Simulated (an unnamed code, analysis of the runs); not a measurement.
# Scatterers in a linear Cu chain, part 5 of 5

Wanted: T(E), conductance and thermopower of the chain with each of a few defects.

unnamed code; DFT PBEsol, plane waves, PAW; relaxation of a chain's period (the session's first sound run).

So far, conductance of the junction (G₀): step 5 (transmission, k-mesh 1×1×5, spin none) 0.780; step 8 (transmission between the leads, k-mesh 1×1×4, spin collinear) 0.844.

## Step 9: Landauer integrals

This step: Landauer integrals over the computed T(E), interpolated linearly between its energies (analysis of the runs above).

Numbers from this step:

```yaml
conductance_at_300_k_interpolated_from_t_e: 0.8434 G₀
thermopower_at_300_k: 2.422 μV/K
lorenz_number_over_l0: 1.009
spin_polarisation_of_the_transmission: 9.492 %
```

T(E) held rigid; rough near sharp steps of T(E). Table of conductance at 300 K by shift of the leads' level:

```csv
shift of the leads' level (eV),conductance at 300 K (G₀)
-1.6,0.219
-1.4,0.713
-1.2,0.239
-1.0,0.796
-0.8,0.950
-0.6,0.957
-0.4,0.941
-0.2,0.918
0.0,0.843
0.2,0.822
0.4,0.828
0.6,0.846
0.8,0.870
1.0,0.898
1.2,0.925
1.4,0.952
1.6,0.978
```

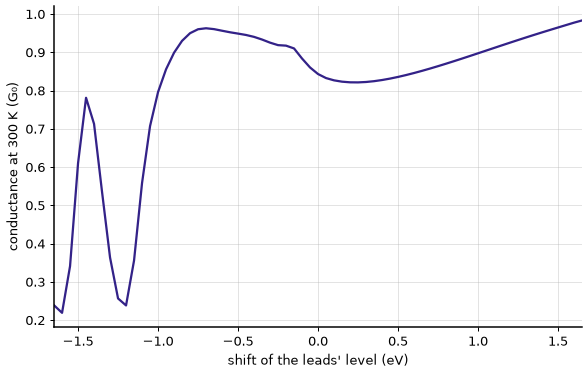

Conductance at 300 K, plotted against shift of the leads' level.

T(E) held rigid; rough near sharp steps of T(E). Thermopower at 300 K against shift of the leads' level:

```csv
shift of the leads' level (eV),thermopower at 300 K (μV/K)
-1.50,-55.8
-1.25,35.6
-1.00,-13.6
-0.75,-0.985
-0.50,0.541
-0.25,0.692
0.00,2.42
0.25,-0.0760
0.50,-0.811
0.75,-1.08
1.00,-1.13
1.25,-1.07
1.50,-0.963
```

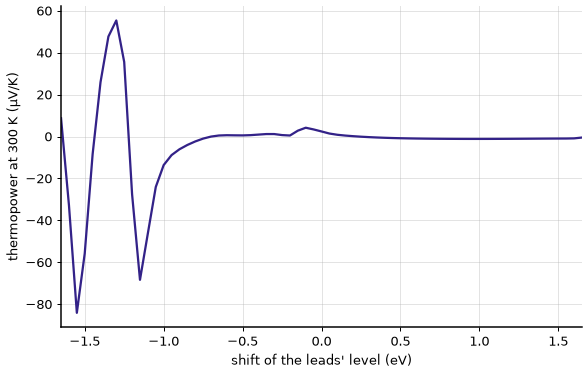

Thermopower at 300 K against shift of the leads' level.

The two levels move by half the bias each and T(E) is held rigid. The current from the zero-bias T(E) by bias:

```csv
bias (V),current from the zero-bias T(E) (μA)
0.000,0
0.100,6.54
0.200,13.1
0.300,19.8
0.400,26.5
0.500,33.3
0.600,40.0
0.700,46.8
0.800,53.7
0.900,60.5
1.000,67.4
1.100,74.4
1.200,81.3
1.300,88.3
1.400,95.4
1.500,102
1.600,109
1.700,117
1.800,123
1.900,130
2.000,137
```

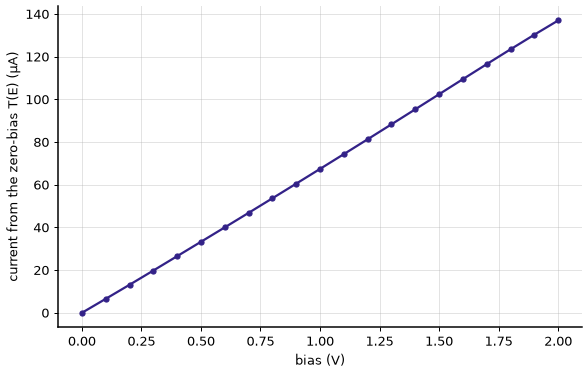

Current from the zero-bias T(E), plotted against bias.

The thermopower is 2.42 μV/K. The Lorenz ratio is 1.01, where the Wiedemann-Franz law gives 1. Moving the level by up to 0.1 eV either way gives 0.84 to 4.2 μV/K.

## Step 10: A varied input

This step: DFT PBEsol, plane waves, PAW; transmission of a junction in a chain; changed: basis.ecutwfc = "20 eV", scf.max_iter = 100 (unnamed code).

System of this step: linear Cu chain, one Cu replaced by Ge. The cell holds 13 atoms: 12 Cu and 1 Ge. Cell: a = 7.500 Å, b = 7.500 Å, c = 29.103 Å, α = 90.0°, β = 90.0°, γ = 90.0°. Regions: held atoms, 7 atoms (7 Cu); free atoms, 6 atoms (5 Cu and 1 Ge). Vacuum lies along a and b. The structure's axis is c.

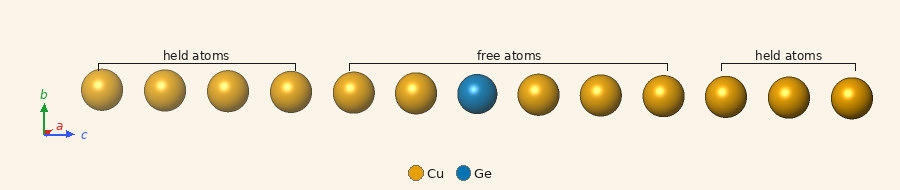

The cell of this step (copper orange, germanium blue).

The input of the transmission run (one Cu replaced by Ge) is made doubtful on purpose. The ELF is not written this time.

Contents of input.yaml:

```yaml
crystal:
  lattice:
    - [7.5, 0.0, 0.0]
    - [0.0, 7.5, 0.0]
    - [0.0, 0.0, 29.102799029]
  atoms:
    - { symbol: Cu, position: [0.5, 0.5, -3.0e-10] }
    - { symbol: Cu, position: [0.5, 0.5, 0.0774939972] }
    - { symbol: Cu, position: [0.5, 0.5, 0.1549879947] }
    - { symbol: Cu, position: [0.5, 0.5, 0.2324819922] }
    - { symbol: Cu, position: [0.5, 0.5, 0.309704633] }
    - { symbol: Cu, position: [0.5, 0.5, 0.3862617281] }
    - { symbol: Ge, position: [0.5, 0.5, 0.4616236661] }
    - { symbol: Cu, position: [0.5, 0.5, 0.5369863143] }
    - { symbol: Cu, position: [0.5, 0.5, 0.6135446366] }
    - { symbol: Cu, position: [0.5, 0.5, 0.6907930934] }
    - { symbol: Cu, position: [0.5, 0.5, 0.7675180077] }
    - { symbol: Cu, position: [0.5, 0.5, 0.8450120052] }
    - { symbol: Cu, position: [0.5, 0.5, 0.9225060027] }
kpoints:
  mp_grid: { grid: [1, 1, 5] }
scf:
  occupations: { method: fermi_dirac, width: 0.05 }
  max_iter: 100
hamiltonian:
  xc: pbesol
output:
  transmission:
    e_range: [-2, 2]
    de: 0.035
    kmesh: [1, 1]
    reduced_basis: true
    leads: [[12, 0]]
  dos: { projected: true, e_range: [-4, 3] }
  write_potential: true
  write_density: true
  volumetric_format: npy
basis:
  ecutwfc: "20 eV"
```

Command:

```
$ dft run input.yaml --threads 4 --pin off --max-ram 8192MiB --backend cpu --events-out ev --progress --plain --runs-dir out
```

Numbers of over 12 decimals in the logs are rounded to 6 here.

Output:

```text
Warning: basis.ecutwfc = 20 eV is below the records' recommended 420 eV, and the density's cutoff is lower with it unless basis.ecutrho_ratio is high enough to keep the records' density cutoff: compare with a run at a higher cutoff
Warning: basis.ecutrho_ratio 4 (ecutrho = 80 eV, dense FFT grid 12×12×45): the grid does not resolve the core-correction charge of Ge (measure 2.80 e/Å^2.5), Cu (0.19); warned from 0.08. The energy and each atom's force then go with where the atoms sit on the grid: [figures from the program's tests cut] If this deck is also warned that a cutoff or its ratio is below what is recommended, mend that before anything belo [...]
[...]
Crystal: 13 atoms, lattice volume = 1637.032 Å³
Basis set: ecut = 20 eV, 337 PW (Γ)
Bands: 146, of which v1, the nominal top of the filled ones, is band 121 counted from 1 (120 counted from 0)
Symmetry: 8 space group operations
[...]
k-points: 3 of 5 (time reversal used)
[...]
SCF iter   1: F=—  HF=-69615.336742 eV  |F-HF|=—  |Δ(HF+E_count)|=         —  Δρ=1.23e0  dr2=4.09e4  ethr=1.77e-3  ⟨swp⟩=1.0  Hψ=992  notcnv=0
[...]
SCF iter  13: F=-34849.139459 eV  HF=-34849.139459 eV  |F-HF|=3.88e-9  |Δ(HF+E_count)|=   1.04e-8  Δρ=1.76e-7  dr2=4.80e-9  ethr=4.13e-11  ⟨swp⟩=112.7  Hψ=3558  notcnv=0
the search or the solves at the SCF's close seem to have found levels that the self-consistency loop had missed (the run counts 1). By its estimate they hold under 1e-12 electrons; where the run keeps them, the occupations were computed again with them
SCF 1 converged in 13 iterations: F = -34849.139459 eV  dr2 = 4.80e-9
[...]
transmission: 12 of 101 steps passed
transmission: 22 of 101 steps passed
[...]
transmission: 101 of 101 steps passed
SCF converged after 13 iterations
Free energy (F): -34849.139459 eV
[...]
Internal energy: -34848.923975 eV  (E = F + TS)
E sigma→0 (E₀):  -34849.031717 eV
Entropy (-TS):   -0.215484 eV (-16.576 meV/atom)
Fermi energy:    16.889737 eV
[...]
--- Band table (eV) ---
  k-point 0: bands = [... 117 lower, 16.4740, 16.6288, 16.6288, 16.7078, 16.7078, 16.9105, 16.9479, 16.9479, ... 21 higher]
  k-point 1: bands = [... 117 lower, 16.6520, 16.6520, 16.8953, 16.9445, 16.9445, 17.1432, 17.1432, 17.2582, ... 21 higher]
  k-point 2: bands = [... 117 lower, 16.6966, 16.6966, 16.7791, 16.8756, 16.8756, 17.3578, 17.3578, 17.3996, ... 21 higher]
--- Transmission ---
  basis      : 21 plane waves across, 101 finite elements along
  points     : 1, standing for a mesh of 1 x 1
[...]
filled         : the energies don't show the level at which it is neutral, so that its conductances can be far off (widen output.transmission.e_range or lay more layers, and without a second SCF fill by fermi_dirac at their temperature on more k-points)
    channels       : 7.000000e0 a spin
[...]
junction   : crystal 0 to crystal 0, 1.83 to 28.67 Å
    transmission   : 3.366572e0 a spin
    conductance    : 4.6514e14 S/m² at 300 K (4.6528e14 on every other energy)
[...]
resistance     : 1.1128e-3 Ω µm² beyond half of each lead's own
```

It took 3 s on 4 threads of Intel Xeon Platinum 8488C (Sapphire Rapids), shared host; peak memory 0.44 GiB; 10 s of CPU time.

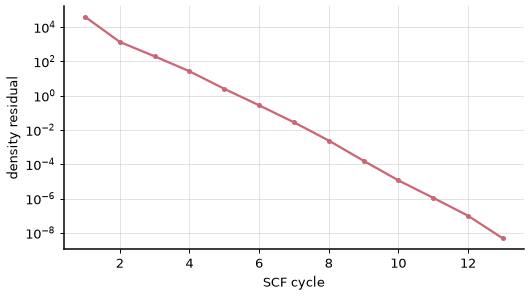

Residual by cycle in this run.

The run finished. A setting was moved off its sound value on purpose, so it serves as a test and not as the result.

The fault put into the input: a cutoff far too low (basis.ecutwfc = "20 eV").

## Step 11: Results

* conductance of the perfect wire: 1.11 G₀
* conductance, one Cu replaced by Ge: 0.780 G₀
* thermopower, one Cu replaced by Ge: 3.36 μV/K
* conductance, two Cu replaced by Nb, 3 periods apart: 0.844 G₀
* thermopower, two Cu replaced by Nb, 3 periods apart: 2.42 μV/K

The lowest conductance comes with one Cu replaced by Ge (0.780 G₀) and the highest with two Cu replaced by Nb, 3 periods apart (0.844 G₀). With one Cu replaced by Ge, 63 % of the conductance of that run's own lead (1.24 G₀) is left, but 70 % of the perfect wire's own run (1.11 G₀): the two leads differ, so the share is not well defined. With two Cu replaced by Nb, 3 periods apart, 66 % of the conductance of that run's own lead (1.28 G₀) is left, but 76 % of the perfect wire's own run (1.11 G₀): the two leads differ, so the share is not well defined. Transport is coherent and elastic here: the atoms are frozen, so scattering by vibrations plays no part. In 1 junction run the lead taken from the cell conducts 1.28 G₀ against 1.11 G₀ for the perfect chain's own run, a sign of another magnetic state or a shifted level there. No search over magnetic orders was made; another may lie lower. In 2 runs the program finds the step of the lead's Hamiltonian too large, so longer leads may change the transmission. One term of the program's error estimate for a conductance, of a junction or of the perfect wire, reaches 40 % in this session. Conductances of a perfect chain off the multiples of half a G0 come from band edges within the thermal window; the square box also splits pairs of bands that an isolated chain keeps degenerate, which moves such edges. The lead's cell of one atom keeps the chain straight and evenly spaced; a zigzag or dimerised form may lie lower.

[Logs are printed without paths, hosts, clocks, repeated set-up lines and the standing remarks that a program may print on its own settings, such as how far it seeks lower states.]

[Hosts, paths, dates, database ids (printed as entryN), source tags and the programs' standing remarks are cut or masked in the printed files.]
